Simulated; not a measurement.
**Molecular dynamics, with input and output: CH₅ClGeO (part 1 of 5)**

The run: molecular dynamics of CH₅ClGeO. Method and program: RKS B3LYP/def2-SVP.

It belongs to a series of runs on one base structure; here: dynamics from the start. Figures and captions count atoms from 1; the log counts them from 0 in places.

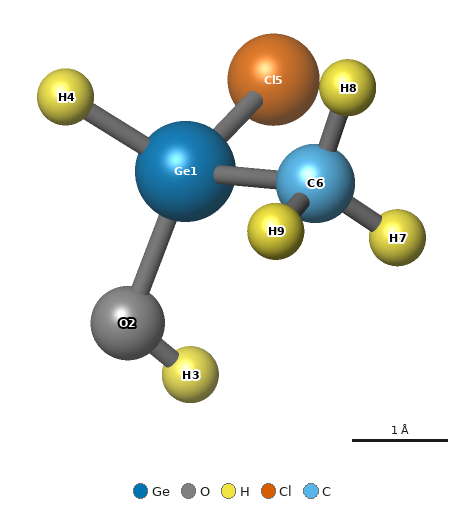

The starting structure (ball-and-stick view, seen at a tilt; atoms are numbered from 1 in the order of the input). Sticks mark near contacts.

**Key numbers**

- outcome: finished
- mean temperature over the second half: 152 K
- trajectory: 150 steps, 37.5 fs
- ensemble: nvt_nose_hoover
- temperature in the input: 300.0 K
- time step: 0.25 fs
- potential energy (last step): −72196.5341 eV
- mean-field energy (last step): −72196.5341 eV
- largest force (length of the vector) (last step): 1.652 eV/Å
- hardware: 2 threads of Arm Neoverse V2, 24 GiB of memory available, shared host
- wall time: 5.5 min (CPU time 11 min)
- peak memory: 0.23 GiB

So short a trajectory is not equilibrated. The temperature stays far from the 300 K of the thermostat over the second half: the run isn't equilibrated.

**Input file**
```yaml
crystal:
  periodic: [false, false, false]
  atoms:
    - { symbol: Ge, position_ang: [-0.04438, -0.041785, -0.023242] }
    - { symbol: O, position_ang: [0.24599, -0.14638, 1.730412] }
    - { symbol: H, position_ang: [-0.562267, -0.129731, 2.260376] }
    - { symbol: H, position_ang: [1.33874, 0.249756, -0.619441] }
    - { symbol: Cl, position_ang: [-1.345308, 1.678387, -0.410223] }
    - { symbol: C, position_ang: [-0.955059, -1.619845, -0.723079] }
    - { symbol: H, position_ang: [-1.936508, -1.73579, -0.240371] }
    - { symbol: H, position_ang: [-1.105772, -1.514784, -1.807655] }
    - { symbol: H, position_ang: [-0.345537, -2.514828, -0.526278] }
basis:
  gaussian: { orbitals: def2-SVP }
hamiltonian:
  xc: b3lyp
md:
  timestep: 0.25
  n_steps: 150
  ensemble: nvt_nose_hoover
  temperature: 300.0
  initial_velocities: maxwell_boltzmann
  seed: 234005
```

Launched with:
```bash
dft run input.yaml --threads 2 --pin off --max-ram 3072MiB --backend cpu --events-out ev --progress --plain --runs-dir out
```

**Log**
```
Engine: dft, aarch64-unknown-linux-gnu
Functional definition: B3LYP
  parameter a0 = 0.2
  parameter ax = 0.72
  parameter ac = 0.81
  exchange = (1 - a0 - ax)*slater_x + ax*b88_x + a0*exact_x
  correlation = (1 - ac)*vwn_rpa_c + ac*lyp_c
1078 factors; integrals over basis functions are off by at most 3.6e-4 eV
mean field evaluation 1: about -72187.7871 eV, gradient 6.8e1 eV
mean field evaluation 2: about -72171.5563 eV, gradient 1.1e2 eV
mean field evaluation 4: about -72196.6307 eV, gradient 5.5e0 eV
mean field evaluation 8: about -72196.7066 eV, gradient 6.7e-2 eV
mean field -72196.70662202 eV, -2653.1800316740 hartree, gradient 4.0e-5 eV, S^2 0.000000; 0 other end points of the search recorded, 0 dependent functions left out
the calculation of the forces begins
reference -72196.70685876 eV, -2653.1800403740 hartree; 34, 34 occupied and 69, 69 virtual orbitals, 1078 factors
md step     0: t =     0.00 fs  T =   300.0 K  F+E_penalty+E_count = -72196.70662202 eV  E_kin = 0.271446 eV  conserved = -72196.43517603 eV  (26 SCF iters)
these checks for a lower state are left out or cut short: starts, cluster_reference, orbital_swaps, neighbouring_geometries, increment
1078 factors; integrals over basis functions are off by at most 3.5e-4 eV
mean field evaluation 16: about -72196.6968 eV, gradient 3.1e-1 eV
mean field -72196.70600704 eV, -2653.1800090737 hartree, gradient 1.3e-5 eV, S^2 0.000000; 0 other end points of the search recorded, 0 dependent functions left out
the calculation of the forces begins
reference -72196.70624375 eV, -2653.1800177729 hartree; 34, 34 occupied and 69, 69 virtual orbitals, 1078 factors
md step     1: t =     0.25 fs  T =   299.3 K  F+E_penalty+E_count = -72196.70600704 eV  E_kin = 0.270833 eV  conserved = -72196.43517388 eV  (24 SCF iters)
[... from here on the SCF iterations and repeated set-up lines of each step are left out, up to the last step ...]
md step     2: t =     0.50 fs  T =   297.3 K  F+E_penalty+E_count = -72196.70418537 eV  E_kin = 0.269018 eV  conserved = -72196.43516699 eV  (24 SCF iters)
md step     3: t =     0.75 fs  T =   294.1 K  F+E_penalty+E_count = -72196.70126865 eV  E_kin = 0.266113 eV  conserved = -72196.43515556 eV  (23 SCF iters)
md step     4: t =     1.00 fs  T =   289.9 K  F+E_penalty+E_count = -72196.69744010 eV  E_kin = 0.262300 eV  conserved = -72196.43513985 eV  (24 SCF iters)
md step     5: t =     1.25 fs  T =   284.9 K  F+E_penalty+E_count = -72196.69294349 eV  E_kin = 0.257822 eV  conserved = -72196.43512213 eV  (24 SCF iters)
md step     6: t =     1.50 fs  T =   279.6 K  F+E_penalty+E_count = -72196.68806049 eV  E_kin = 0.252958 eV  conserved = -72196.43510341 eV  (23 SCF iters)
md step     7: t =     1.75 fs  T =   274.1 K  F+E_penalty+E_count = -72196.68308863 eV  E_kin = 0.248005 eV  conserved = -72196.43508540 eV  (23 SCF iters)
md step     8: t =     2.00 fs  T =   268.8 K  F+E_penalty+E_count = -72196.67831403 eV  E_kin = 0.243246 eV  conserved = -72196.43506984 eV  (22 SCF iters)
md step     9: t =     2.25 fs  T =   264.1 K  F+E_penalty+E_count = -72196.67398458 eV  E_kin = 0.238930 eV  conserved = -72196.43505799 eV  (23 SCF iters)
md step    10: t =     2.50 fs  T =   260.0 K  F+E_penalty+E_count = -72196.67028754 eV  E_kin = 0.235241 eV  conserved = -72196.43505113 eV  (22 SCF iters)
md step    11: t =     2.75 fs  T =   256.7 K  F+E_penalty+E_count = -72196.66733201 eV  E_kin = 0.232289 eV  conserved = -72196.43504974 eV  (24 SCF iters)
md step    12: t =     3.00 fs  T =   254.3 K  F+E_penalty+E_count = -72196.66514066 eV  E_kin = 0.230096 eV  conserved = -72196.43505378 eV  (22 SCF iters)
md step    13: t =     3.25 fs  T =   252.6 K  F+E_penalty+E_count = -72196.66365062 eV  E_kin = 0.228599 eV  conserved = -72196.43506263 eV  (23 SCF iters)
md step    14: t =     3.50 fs  T =   251.6 K  F+E_penalty+E_count = -72196.66272328 eV  E_kin = 0.227663 eV  conserved = -72196.43507508 eV  (23 SCF iters)
md step    15: t =     3.75 fs  T =   251.0 K  F+E_penalty+E_count = -72196.66216237 eV  E_kin = 0.227091 eV  conserved = -72196.43508969 eV  (23 SCF iters)
md step    16: t =     4.00 fs  T =   250.5 K  F+E_penalty+E_count = -72196.66173678 eV  E_kin = 0.226654 eV  conserved = -72196.43510484 eV  (23 SCF iters)
md step    17: t =     4.25 fs  T =   249.9 K  F+E_penalty+E_count = -72196.66120611 eV  E_kin = 0.226114 eV  conserved = -72196.43511897 eV  (24 SCF iters)
md step    18: t =     4.50 fs  T =   248.9 K  F+E_penalty+E_count = -72196.66034543 eV  E_kin = 0.225246 eV  conserved = -72196.43513069 eV  (24 SCF iters)
md step    19: t =     4.75 fs  T =   247.4 K  F+E_penalty+E_count = -72196.65896687 eV  E_kin = 0.223865 eV  conserved = -72196.43513902 eV  (24 SCF iters)
md step    20: t =     5.00 fs  T =   245.2 K  F+E_penalty+E_count = -72196.65693583 eV  E_kin = 0.221835 eV  conserved = -72196.43514331 eV  (24 SCF iters)
md step    21: t =     5.25 fs  T =   242.1 K  F+E_penalty+E_count = -72196.65418106 eV  E_kin = 0.219086 eV  conserved = -72196.43514344 eV  (23 SCF iters)
md step    22: t =     5.50 fs  T =   238.3 K  F+E_penalty+E_count = -72196.65069788 eV  E_kin = 0.215614 eV  conserved = -72196.43513955 eV  (27 SCF iters)
md step    23: t =     5.75 fs  T =   233.7 K  F+E_penalty+E_count = -72196.64654560 eV  E_kin = 0.211476 eV  conserved = -72196.43513217 eV  (24 SCF iters)
md step    24: t =     6.00 fs  T =   228.5 K  F+E_penalty+E_count = -72196.64183962 eV  E_kin = 0.206788 eV  conserved = -72196.43512209 eV  (24 SCF iters)
md step    25: t =     6.25 fs  T =   222.9 K  F+E_penalty+E_count = -72196.63673946 eV  E_kin = 0.201708 eV  conserved = -72196.43511011 eV  (24 SCF iters)
md step    26: t =     6.50 fs  T =   217.1 K  F+E_penalty+E_count = -72196.63143506 eV  E_kin = 0.196424 eV  conserved = -72196.43509724 eV  (24 SCF iters)
md step    27: t =     6.75 fs  T =   211.2 K  F+E_penalty+E_count = -72196.62613118 eV  E_kin = 0.191142 eV  conserved = -72196.43508442 eV  (24 SCF iters)
md step    28: t =     7.00 fs  T =   205.6 K  F+E_penalty+E_count = -72196.62103248 eV  E_kin = 0.186065 eV  conserved = -72196.43507254 eV  (24 SCF iters)
md step    29: t =     7.25 fs  T =   200.5 K  F+E_penalty+E_count = -72196.61632946 eV  E_kin = 0.181382 eV  conserved = -72196.43506240 eV  (24 SCF iters)
md step    30: t =     7.50 fs  T =   195.9 K  F+E_penalty+E_count = -72196.61218600 eV  E_kin = 0.177256 eV  conserved = -72196.43505446 eV  (23 SCF iters)
md step    31: t =     7.75 fs  T =   192.1 K  F+E_penalty+E_count = -72196.60872993 eV  E_kin = 0.173817 eV  conserved = -72196.43504925 eV  (24 SCF iters)
md step    32: t =     8.00 fs  T =   189.1 K  F+E_penalty+E_count = -72196.60604554 eV  E_kin = 0.171146 eV  conserved = -72196.43504702 eV  (24 SCF iters)
md step    33: t =     8.25 fs  T =   187.1 K  F+E_penalty+E_count = -72196.60416923 eV  E_kin = 0.169281 eV  conserved = -72196.43504786 eV  (23 SCF iters)
md step    34: t =     8.50 fs  T =   185.9 K  F+E_penalty+E_count = -72196.60308804 eV  E_kin = 0.168209 eV  conserved = -72196.43505169 eV  (24 SCF iters)
md step    35: t =     8.75 fs  T =   185.5 K  F+E_penalty+E_count = -72196.60274098 eV  E_kin = 0.167868 eV  conserved = -72196.43505826 eV  (24 SCF iters)
md step    36: t =     9.00 fs  T =   185.8 K  F+E_penalty+E_count = -72196.60302308 eV  E_kin = 0.168156 eV  conserved = -72196.43506716 eV  (24 SCF iters)
md step    37: t =     9.25 fs  T =   186.7 K  F+E_penalty+E_count = -72196.60379213 eV  E_kin = 0.168930 eV  conserved = -72196.43507783 eV  (24 SCF iters)
md step    38: t =     9.50 fs  T =   187.9 K  F+E_penalty+E_count = -72196.60487765 eV  E_kin = 0.170019 eV  conserved = -72196.43508958 eV  (24 SCF iters)
md step    39: t =     9.75 fs  T =   189.3 K  F+E_penalty+E_count = -72196.60609208 eV  E_kin = 0.171239 eV  conserved = -72196.43510163 eV  (24 SCF iters)
md step    40: t =    10.00 fs  T =   190.5 K  F+E_penalty+E_count = -72196.60724350 eV  E_kin = 0.172397 eV  conserved = -72196.43511310 eV  (24 SCF iters)
md step    41: t =    10.25 fs  T =   191.5 K  F+E_penalty+E_count = -72196.60814949 eV  E_kin = 0.173311 eV  conserved = -72196.43512309 eV  (24 SCF iters)
md step    42: t =    10.50 fs  T =   192.1 K  F+E_penalty+E_count = -72196.60865137 eV  E_kin = 0.173825 eV  conserved = -72196.43513080 eV  (24 SCF iters)
md step    43: t =    10.75 fs  T =   192.1 K  F+E_penalty+E_count = -72196.60862756 eV  E_kin = 0.173817 eV  conserved = -72196.43513546 eV  (24 SCF iters)
md step    44: t =    11.00 fs  T =   191.4 K  F+E_penalty+E_count = -72196.60800553 eV  E_kin = 0.173215 eV  conserved = -72196.43513656 eV  (24 SCF iters)
md step    45: t =    11.25 fs  T =   190.1 K  F+E_penalty+E_count = -72196.60677028 eV  E_kin = 0.172005 eV  conserved = -72196.43513366 eV  (27 SCF iters)
md step    46: t =    11.50 fs  T =   188.1 K  F+E_penalty+E_count = -72196.60496927 eV  E_kin = 0.170233 eV  conserved = -72196.43512686 eV  (24 SCF iters)
md step    47: t =    11.75 fs  T =   185.7 K  F+E_penalty+E_count = -72196.60271161 eV  E_kin = 0.168009 eV  conserved = -72196.43511672 eV  (24 SCF iters)
md step    48: t =    12.00 fs  T =   182.9 K  F+E_penalty+E_count = -72196.60016091 eV  E_kin = 0.165494 eV  conserved = -72196.43510376 eV  (24 SCF iters)
md step    49: t =    12.25 fs  T =   180.0 K  F+E_penalty+E_count = -72196.59752338 eV  E_kin = 0.162896 eV  conserved = -72196.43508918 eV  (24 SCF iters)
md step    50: t =    12.50 fs  T =   177.3 K  F+E_penalty+E_count = -72196.59502955 eV  E_kin = 0.160441 eV  conserved = -72196.43507441 eV  (23 SCF iters)
md step    51: t =    12.75 fs  T =   175.0 K  F+E_penalty+E_count = -72196.59291237 eV  E_kin = 0.158362 eV  conserved = -72196.43506087 eV  (23 SCF iters)
md step    52: t =    13.00 fs  T =   173.4 K  F+E_penalty+E_count = -72196.59138401 eV  E_kin = 0.156870 eV  conserved = -72196.43505015 eV  (23 SCF iters)
md step    53: t =    13.25 fs  T =   172.6 K  F+E_penalty+E_count = -72196.59061299 eV  E_kin = 0.156132 eV  conserved = -72196.43504337 eV  (23 SCF iters)
md step    54: t =    13.50 fs  T =   172.7 K  F+E_penalty+E_count = -72196.59070561 eV  E_kin = 0.156253 eV  conserved = -72196.43504134 eV  (23 SCF iters)
md step    55: t =    13.75 fs  T =   173.8 K  F+E_penalty+E_count = -72196.59169346 eV  E_kin = 0.157266 eV  conserved = -72196.43504438 eV  (23 SCF iters)
md step    56: t =    14.00 fs  T =   175.9 K  F+E_penalty+E_count = -72196.59352861 eV  E_kin = 0.159122 eV  conserved = -72196.43505220 eV  (23 SCF iters)
md step    57: t =    14.25 fs  T =   178.7 K  F+E_penalty+E_count = -72196.59608770 eV  E_kin = 0.161700 eV  conserved = -72196.43506408 eV  (23 SCF iters)
md step    58: t =    14.50 fs  T =   182.1 K  F+E_penalty+E_count = -72196.59918364 eV  E_kin = 0.164812 eV  conserved = -72196.43507876 eV  (24 SCF iters)
md step    59: t =    14.75 fs  T =   185.9 K  F+E_penalty+E_count = -72196.60258436 eV  E_kin = 0.168230 eV  conserved = -72196.43509486 eV  (23 SCF iters)
md step    60: t =    15.00 fs  T =   189.8 K  F+E_penalty+E_count = -72196.60603523 eV  E_kin = 0.171699 eV  conserved = -72196.43511084 eV  (24 SCF iters)
md step    61: t =    15.25 fs  T =   193.4 K  F+E_penalty+E_count = -72196.60928305 eV  E_kin = 0.174969 eV  conserved = -72196.43512524 eV  (24 SCF iters)
md step    62: t =    15.50 fs  T =   196.5 K  F+E_penalty+E_count = -72196.61209904 eV  E_kin = 0.177811 eV  conserved = -72196.43513683 eV  (23 SCF iters)
md step    63: t =    15.75 fs  T =   199.0 K  F+E_penalty+E_count = -72196.61429803 eV  E_kin = 0.180040 eV  conserved = -72196.43514476 eV  (24 SCF iters)
md step    64: t =    16.00 fs  T =   200.6 K  F+E_penalty+E_count = -72196.61575277 eV  E_kin = 0.181531 eV  conserved = -72196.43514849 eV  (24 SCF iters)
md step    65: t =    16.25 fs  T =   201.4 K  F+E_penalty+E_count = -72196.61640224 eV  E_kin = 0.182222 eV  conserved = -72196.43514792 eV  (24 SCF iters)
md step    66: t =    16.50 fs  T =   201.3 K  F+E_penalty+E_count = -72196.61625386 eV  E_kin = 0.182120 eV  conserved = -72196.43514327 eV  (24 SCF iters)
md step    67: t =    16.75 fs  T =   200.4 K  F+E_penalty+E_count = -72196.61538003 eV  E_kin = 0.181297 eV  conserved = -72196.43513509 eV  (24 SCF iters)
md step    68: t =    17.00 fs  T =   198.8 K  F+E_penalty+E_count = -72196.61391000 eV  E_kin = 0.179881 eV  conserved = -72196.43512418 eV  (27 SCF iters)
md step    69: t =    17.25 fs  T =   196.8 K  F+E_penalty+E_count = -72196.61201770 eV  E_kin = 0.178045 eV  conserved = -72196.43511134 eV  (23 SCF iters)
md step    70: t =    17.50 fs  T =   194.5 K  F+E_penalty+E_count = -72196.60990764 eV  E_kin = 0.175992 eV  conserved = -72196.43509757 eV  (24 SCF iters)
md step    71: t =    17.75 fs  T =   192.2 K  F+E_penalty+E_count = -72196.60779915 eV  E_kin = 0.173941 eV  conserved = -72196.43508393 eV  (24 SCF iters)
md step    72: t =    18.00 fs  T =   190.2 K  F+E_penalty+E_count = -72196.60591029 eV  E_kin = 0.172109 eV  conserved = -72196.43507133 eV  (24 SCF iters)
md step    73: t =    18.25 fs  T =   188.7 K  F+E_penalty+E_count = -72196.60444272 eV  E_kin = 0.170697 eV  conserved = -72196.43506066 eV  (23 SCF iters)
md step    74: t =    18.50 fs  T =   187.7 K  F+E_penalty+E_count = -72196.60356791 eV  E_kin = 0.169875 eV  conserved = -72196.43505256 eV  (23 SCF iters)
md step    75: t =    18.75 fs  T =   187.6 K  F+E_penalty+E_count = -72196.60341570 eV  E_kin = 0.169774 eV  conserved = -72196.43504761 eV  (23 SCF iters)
md step    76: t =    19.00 fs  T =   188.4 K  F+E_penalty+E_count = -72196.60406536 eV  E_kin = 0.170472 eV  conserved = -72196.43504619 eV  (23 SCF iters)
md step    77: t =    19.25 fs  T =   190.1 K  F+E_penalty+E_count = -72196.60553974 eV  E_kin = 0.171992 eV  conserved = -72196.43504840 eV  (23 SCF iters)
md step    78: t =    19.50 fs  T =   192.6 K  F+E_penalty+E_count = -72196.60780296 eV  E_kin = 0.174298 eV  conserved = -72196.43505419 eV  (23 SCF iters)
md step    79: t =    19.75 fs  T =   195.9 K  F+E_penalty+E_count = -72196.61076153 eV  E_kin = 0.177299 eV  conserved = -72196.43506328 eV  (23 SCF iters)
md step    80: t =    20.00 fs  T =   199.9 K  F+E_penalty+E_count = -72196.61426901 eV  E_kin = 0.180847 eV  conserved = -72196.43507517 eV  (23 SCF iters)
md step    81: t =    20.25 fs  T =   204.2 K  F+E_penalty+E_count = -72196.61813425 eV  E_kin = 0.184752 eV  conserved = -72196.43508914 eV  (23 SCF iters)
md step    82: t =    20.50 fs  T =   208.7 K  F+E_penalty+E_count = -72196.62213274 eV  E_kin = 0.188792 eV  conserved = -72196.43510433 eV  (23 SCF iters)
md step    83: t =    20.75 fs  T =   213.0 K  F+E_penalty+E_count = -72196.62602078 eV  E_kin = 0.192723 eV  conserved = -72196.43511976 eV  (23 SCF iters)
md step    84: t =    21.00 fs  T =   216.9 K  F+E_penalty+E_count = -72196.62955151 eV  E_kin = 0.196299 eV  conserved = -72196.43513430 eV  (23 SCF iters)
md step    85: t =    21.25 fs  T =   220.3 K  F+E_penalty+E_count = -72196.63249237 eV  E_kin = 0.199289 eV  conserved = -72196.43514695 eV  (24 SCF iters)
md step    86: t =    21.50 fs  T =   222.7 K  F+E_penalty+E_count = -72196.63464211 eV  E_kin = 0.201493 eV  conserved = -72196.43515659 eV  (24 SCF iters)
md step    87: t =    21.75 fs  T =   224.1 K  F+E_penalty+E_count = -72196.63584706 eV  E_kin = 0.202757 eV  conserved = -72196.43516241 eV  (24 SCF iters)
md step    88: t =    22.00 fs  T =   224.3 K  F+E_penalty+E_count = -72196.63601419 eV  E_kin = 0.202988 eV  conserved = -72196.43516385 eV  (24 SCF iters)
md step    89: t =    22.25 fs  T =   223.4 K  F+E_penalty+E_count = -72196.63512011 eV  E_kin = 0.202163 eV  conserved = -72196.43516068 eV  (23 SCF iters)
md step    90: t =    22.50 fs  T =   221.4 K  F+E_penalty+E_count = -72196.63321452 eV  E_kin = 0.200332 eV  conserved = -72196.43515292 eV  (24 SCF iters)
md step    91: t =    22.75 fs  T =   218.4 K  F+E_penalty+E_count = -72196.63041786 eV  E_kin = 0.197613 eV  conserved = -72196.43514142 eV  (24 SCF iters)
md step    92: t =    23.00 fs  T =   214.6 K  F+E_penalty+E_count = -72196.62691102 eV  E_kin = 0.194187 eV  conserved = -72196.43512706 eV  (26 SCF iters)
md step    93: t =    23.25 fs  T =   210.3 K  F+E_penalty+E_count = -72196.62291994 eV  E_kin = 0.190277 eV  conserved = -72196.43511116 eV  (23 SCF iters)
md step    94: t =    23.50 fs  T =   205.7 K  F+E_penalty+E_count = -72196.61869448 eV  E_kin = 0.186132 eV  conserved = -72196.43509527 eV  (23 SCF iters)
md step    95: t =    23.75 fs  T =   201.1 K  F+E_penalty+E_count = -72196.61448433 eV  E_kin = 0.182001 eV  conserved = -72196.43508092 eV  (23 SCF iters)
md step    96: t =    24.00 fs  T =   196.8 K  F+E_penalty+E_count = -72196.61051447 eV  E_kin = 0.178106 eV  conserved = -72196.43506952 eV  (23 SCF iters)
md step    97: t =    24.25 fs  T =   193.0 K  F+E_penalty+E_count = -72196.60696314 eV  E_kin = 0.174625 eV  conserved = -72196.43506220 eV  (23 SCF iters)
```
